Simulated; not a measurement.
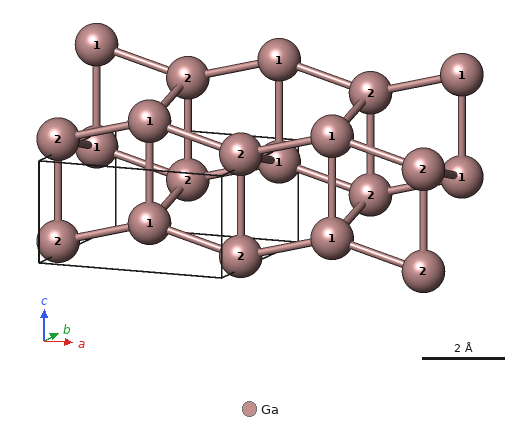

The starting structure (ball-and-stick view of the cell 2 times as large as that of the calculation, set on its symmetry axes, repeated 2 × 1 × 2, seen slightly off an axis; atoms are numbered from 1 in the order of the input). Near neighbours in the crystal (not all of them lie inside the picture): Ga has 6 Ga at 2.53 to 2.57 Å.

## Ga: geometry relaxation

- system: Ga (I4₁/amd, 2 atoms in the cell)
- method: DFT, PBE, PAW with the program's default frozen-core files, scalar-relativistic, no spin polarisation

Its volume is 0.78 times that of the source entry. It belongs to a series of runs on one base structure; here: shape and atoms relaxed at 0.78 of the volume. Figures and captions count atoms from 1; the log counts them from 0 in places.

Input
```yaml
crystal:
  lattice:
    - [-2.4427782745, 2.4427782745, 1.284005796]
    - [2.4427782745, -2.4427782745, 1.284005796]
    - [2.4427782745, 2.4427782745, -1.284005796]
  atoms:
    - { symbol: Ga, position: [-0.375, -0.125, -0.25] }
    - { symbol: Ga, position: [0.375, 0.125, 0.25] }
kpoints:
  mp_grid: { grid: [17, 17, 17] }
scf:
  occupations: { method: fermi_dirac, width: 0.08 }
hamiltonian:
  xc: pbe
  pseudopotentials: { kind: paw }
output:
  forces: true
  stress: true
relax:
  f_tol: 0.005
  max_steps: 30
  cell: { stress_tol: 0.13, fix: [volume] }
```

Launch command:
```bash
dft run input.yaml --threads 1 --pin off --max-ram 2048MiB --backend cpu --events-out ev --progress --plain --runs-dir out
```

What the program printed
```
Engine: dft, aarch64-unknown-linux-gnu
Pseudopotentials: kind: paw
Pseudopotential: Ga, paw, valence charge 13, recommended cutoff 420 eV (normal), Ga.paw
Functional definition: PBE
  parameter kappa = 0.804
  parameter beta = 0.06672455060314922
  exchange = pbe_x(kappa = kappa, mu = beta*pi^2/3)
  correlation = pbe_c(beta = beta)
Crystal: 2 atoms, lattice volume = 30.648 Å³
Basis set: ecut = 420 eV, 601 PW (Γ), exchange–correlation on 50×50×50 points (8 copies of the dense FFT grid, shifted against one another)
Bands: 17, of which v1, the nominal top of the filled ones, is band 13 counted from 1 (12 counted from 0)
Symmetry: 16 space group operations
Space group: I41/amd (ITA 141), of the structure as read, at distance tolerance 3.1e-5 Å
k-points: 405 of 4913
Non-local potential: Ga, projectors of the file, l = 0: 2, l = 1: 2, l = 2: 3, l = 3: 1
PAW form: soft (Blöchl's): semilocal exchange-correlation on the pseudo side does not see the compensation charge
PAW one-centre angular grid: Ga, 590 points (default); XC on 64 Gauss nodes
Initial density: superposition of atomic densities (neutral atoms: chi_scale 0, normalization atom), corrected by the library's trained network
Initial wavefunctions: pseudopotential atomic-orbital guess
Functional: x = pbe(κ = 0.804, μ = 0.2195149727645171), c = pbe(β = 0.06672455060314922)
SCF iter   1: F=—  HF=-7565.464294 eV  |F-HF|=—  |Δ(HF+E_count)|=         —  Δρ=1.62e-3  dr2=6.57e-4  ethr=1.77e-3  ⟨swp⟩=5.1  Hψ=31168  notcnv=0
preconditioner: auto → none  [metal: Δε(μ)=0.002 eV  Ē_g=18.397 eV  σ=0.080 eV  W_gap=0.01  n_scr=8 (ndim 8)  ℏωp=34.2 eV  f_vac=0.000  D(μ)=0.81/eV (n_scr^D=4)  sad-step TF]
SCF iter   2: F=—  HF=-7565.463590 eV  |F-HF|=—  |Δ(HF+E_count)|=   7.04e-4  Δρ=8.98e-4  dr2=1.93e-4  ethr=2.53e-6  ⟨swp⟩=2.1  Hψ=14610  notcnv=0
SCF iter   3: F=—  HF=-7565.463557 eV  |F-HF|=—  |Δ(HF+E_count)|=   3.22e-5  Δρ=3.39e-4  dr2=2.82e-5  ethr=7.41e-7  ⟨swp⟩=2.0  Hψ=11204  notcnv=0
SCF iter   4: F=—  HF=-7565.463568 eV  |F-HF|=—  |Δ(HF+E_count)|=   1.06e-5  Δρ=7.10e-5  dr2=1.14e-6  ethr=1.08e-7  ⟨swp⟩=2.7  Hψ=12080  notcnv=0
SCF iter   5: F=—  HF=-7565.463568 eV  |F-HF|=—  |Δ(HF+E_count)|=   1.81e-7  Δρ=2.90e-5  dr2=1.12e-7  ethr=4.37e-9  ⟨swp⟩=2.0  Hψ=12170  notcnv=0
SCF iter   6: F=-7565.463568 eV  HF=-7565.463568 eV  |F-HF|=4.58e-8  |Δ(HF+E_count)|=   2.82e-8  Δρ=1.44e-5  dr2=3.09e-8  ethr=3.85e-10  ⟨swp⟩=3.9  Hψ=21955  notcnv=0
SCF 1 converged in 6 iterations: F = -7565.463568 eV  dr2 = 3.09e-8
  greatest PAW one-centre occupation: 0.994 electrons in one spin orbital (limit 2), on the Ga atom at site 1 (counted from 0), in its partial waves of l = 2
relax step   1: F+E_penalty+E_count = -7565.46356808 eV  Δ(F+E_penalty+E_count) = +0.000e0 eV  max|allowed force component| = 3.469e-18 eV/Å  Δτ_max = 0.0000 Å  P = +22.314 GPa  Ω = 30.648 Å³  fix = [volume]  reactions: volume +22.314 GPa  (6 SCF iters, dr2 threshold 1.00e-7 eV, accepted)
Initial density: handed on by an earlier stage of this run
Initial wavefunctions: pseudopotential atomic-orbital guess (no wavefunctions were taken with the density)
iter 1 solved again at ethr=1.96e-7 eV; its pass at ethr=3.10e-3 eV (dr2=5.10e-5 eV) is discarded
SCF iter   1: F=—  HF=-7565.463568 eV  |F-HF|=—  |Δ(HF+E_count)|=         —  Δρ=1.48e-5  dr2=3.28e-8  ethr=1.96e-7  ⟨swp⟩=2.4  Hψ=45834  notcnv=0
eigensolver tolerance schedule: the retry pair's looser diagonalisation over-reported the residual by 1556.16 of it (diagonalisation noise at 0.11 of the residual, at the tolerance the schedule requests for it); recorded, not acted on — ethr = c·dr2/N_el stays at c = 1.0e-1
preconditioner: auto → none  [metal: Δε(μ)=0.011 eV  Ē_g=18.379 eV  σ=0.080 eV  W_gap=0.04  n_scr=8 (ndim 8)  ℏωp=34.2 eV  f_vac=0.000  D(μ)=0.81/eV (n_scr^D=4)]
SCF iter   2: F=—  HF=-7565.463568 eV  |F-HF|=—  |Δ(HF+E_count)|=   4.34e-8  Δρ=1.32e-6  dr2=4.64e-10  ethr=1.26e-10  ⟨swp⟩=2.0  Hψ=12201  notcnv=0
SCF iter   3: F=—  HF=-7565.463568 eV  |F-HF|=—  |Δ(HF+E_count)|=   1.82e-9  Δρ=1.48e-6  dr2=2.69e-10  ethr=1.00e-12  ⟨swp⟩=4.7  Hψ=26481  notcnv=0
SCF iter   4: F=-7565.463568 eV  HF=-7565.463568 eV  |F-HF|=3.64e-12  |Δ(HF+E_count)|=  1.91e-11  Δρ=1.97e-7  dr2=4.58e-12  ethr=1.00e-12  ⟨swp⟩=2.9  Hψ=21458  notcnv=0
SCF 2 converged in 4 iterations: F = -7565.463568 eV  dr2 = 4.58e-12
relax step   2: F+E_penalty+E_count = -7565.46356811 eV  Δ(F+E_penalty+E_count) = -2.823e-8 eV  max|allowed force component| = 3.469e-18 eV/Å  Δτ_max = 0.0000 Å  P = +22.314 GPa  Ω = 30.648 Å³  fix = [volume]  reactions: volume +22.314 GPa  stress off target by 9.30e-2 GPa on what of the cell is left free  SCF on the basis re-selected at this cell (its energy is not comparable with the rows above)  (4 SCF iters)
```

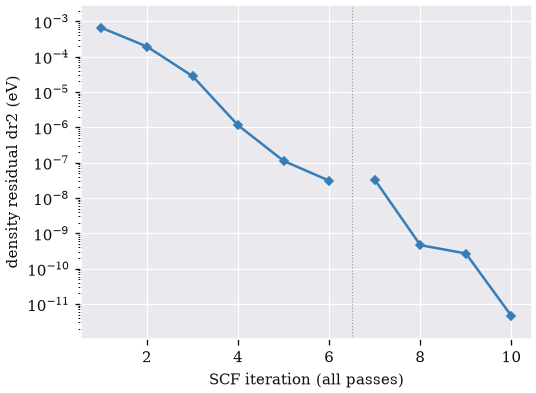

Convergence of the self-consistent field: density residual dr2 against the SCF iteration. The dotted lines part the SCF passes of the relaxation: geometry steps, rejected trials and re-solves on a re-selected basis. The passes take 6 and 4 iterations.

```
basis re-selected at this cell: Δ(F+E_penalty+E_count) = -2.823e-8 eV, ΔP = +0.000 GPa vs the last step (what re-selecting the basis moved, of the pressure what is left beyond the Pulay correction that the steps carried, after the strain that the cell walked since its last selection, with what the two solves' SCF thresholds leave and, on support functions, any second-order correction that the steps lacked; it is no measure of the basis error at this ecutwfc). This SCF's stress stands 9.30e-2 GPa from its target on what of the cell is left free (relax.cell.stress_tol is 1.30e-1 GPa) and its largest allowed force component is 3.47e-18 eV/Å (relax.f_tol is 5.00e-3 eV/Å): within both
SCF converged after 4 iterations
Free energy (F): -7565.463568 eV
Harris-Foulkes:  -7565.463568 eV  (|F-HF|=3.64e-12)
Internal energy: -7565.446387 eV  (E = F + TS)
E sigma→0 (E₀):  -7565.454978 eV
Entropy (-TS):   -0.017181 eV (-8.591 meV/atom)
Fermi energy:    12.580417 eV
--- Per-component energies (eV) ---
  E_band       = -2.283233
  E_kinetic    = 235.571345
  E_local      = -3314.484727  (includes V_loc(G=0)·N_el)
  E_nonlocal   = 843.752991
  E_hartree    = 1581.080839
  E_xc         = -142.163065
  E_vxc        = -120.935891  (∫ρ·V_xc dr)
  E_paw        = -3969.534849  (= ΣΔE_a)
  E_vpaw       = -808.348523  (= ΣTr[D̂ρ^β])
  E_aug_tail   = -0.000253  (compensation charges beyond the density's cutoff)
  E_ewald      = -2799.668668
  E_smearing   = -0.017181  (= −TS)
  E_closure    = 0.000000  (closes the sum)
  Σ components = -7565.463568   (vs F -7565.463568, Δ=0.00e0)
--- Forces (eV/Å), atoms counted from 1 ---
  atom   1  Ga    -0.00000000     0.00000000     0.00000000
  atom   2  Ga     0.00000000     0.00000000    -0.00000000
  max |Σ_I F_I| component: 0.00e0 eV/Å
--- Stress (GPa, compression-positive) ---
       22.360531      -0.000000      -0.000000
       -0.000000      22.360531       0.000000
       -0.000000       0.000000      22.221074
  P = ⅓ Tr σ = 22.3140 GPa (223.140 kbar)
--- Relaxed structure (1 steps of the walk, 1 accepted, 1 SCFs on fresh bases) ---
  F+E_penalty+E_count = -7565.46356811 eV   max|allowed force component| = 3.469e-18 eV/Å   (the final SCF, on the basis selected at the relaxed cell)
  cell:  # Å, volume = 30.6475 Å³
    - [-2.4427782745, 2.4427782745, 1.284005796]
    - [2.4427782745, -2.4427782745, 1.284005796]
    - [2.4427782745, 2.4427782745, -1.284005796]
  atoms:
    - { symbol: Ga, position: [-0.375, -0.12500000000000003, -0.25] }
    - { symbol: Ga, position: [0.375, 0.12500000000000003, 0.25] }
```

Trajectory as extended XYZ (Å, eV, eV/Å), 2 frames, from step=1 to step=2
```
2
Lattice="-2.4428 2.4428 1.2840 2.4428 -2.4428 1.2840 2.4428 2.4428 -1.2840" Properties=species:S:1:pos:R:3:forces:R:3 step=1 energy=-7565.46357 pressure_GPa=22.31
Ga    0.0000   -1.2214   -0.3210    0.0000   0.0000   0.0000
Ga    0.0000    1.2214    0.3210    0.0000   0.0000   0.0000
2
Lattice="-2.4428 2.4428 1.2840 2.4428 -2.4428 1.2840 2.4428 2.4428 -1.2840" Properties=species:S:1:pos:R:3:forces:R:3 step=2 energy=-7565.46357 pressure_GPa=22.31
Ga    0.0000   -1.2214   -0.3210    0.0000   0.0000   0.0000
Ga    0.0000    1.2214    0.3210    0.0000   0.0000   0.0000
```

Results in brief

```csv
quantity,value
outcome,converged
space group (tolerance 0.01 Å),I4₁/amd (141)
electrons treated,26
free energy,−7565.4636 eV
Fermi energy,12.580 eV
pressure,22.31 GPa
final volume,30.65 Å³
largest force (length of the vector) at the end,under 0.001 eV/Å
final cell,"a = 3.686 Å, b = 3.686 Å, c = 3.686 Å, α = 96.97°, β = 96.97°, γ = 139.22°"
hardware,"1 thread of Arm Neoverse V1, 24 GiB of memory available, shared host"
wall time,21 s
peak memory,0.46 GiB
```

The cell is under a pressure of 22 GPa at this level, so it is not at its equilibrium volume.
